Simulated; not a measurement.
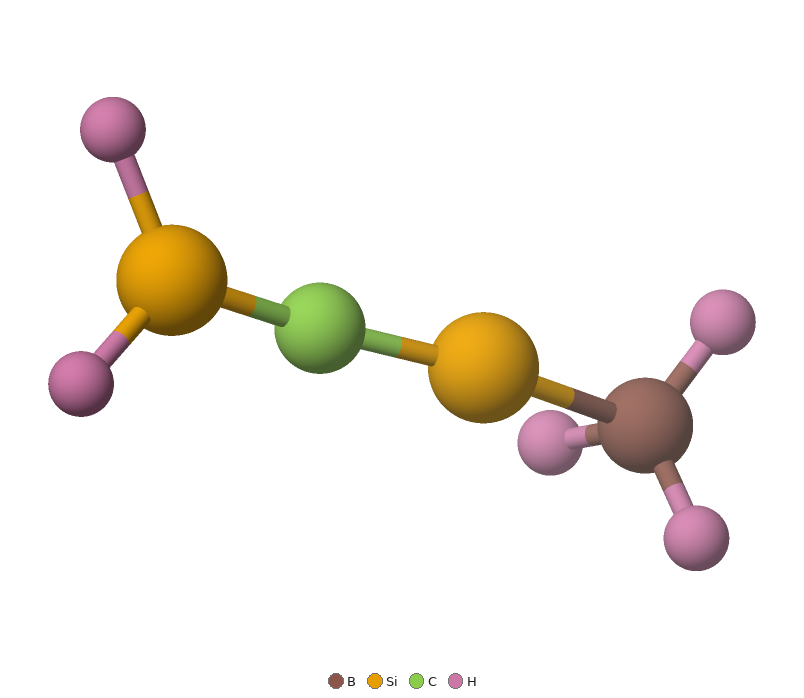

The geometry was computed by an optimisation with PBE0-D4/def2-TZVP. No frequency run is at hand to confirm it as a minimum. Method: RKS PBE0-D4/def2-TZVPP.

Predict the main results.

The species is CH5BSi2.
- HOMO energy (Kohn–Sham orbital): −7.00 eV
- LUMO energy (Kohn–Sham orbital): −2.98 eV
- HOMO–LUMO gap: 4.02 eV
- dispersion correction: −17.1 kJ/mol

The PBE0-D4/def2-TZVPP run behind this (9 atoms in its input) took 2.9 s on 2 threads of Arm Neoverse V2. The host was shared, and the program was a development build.
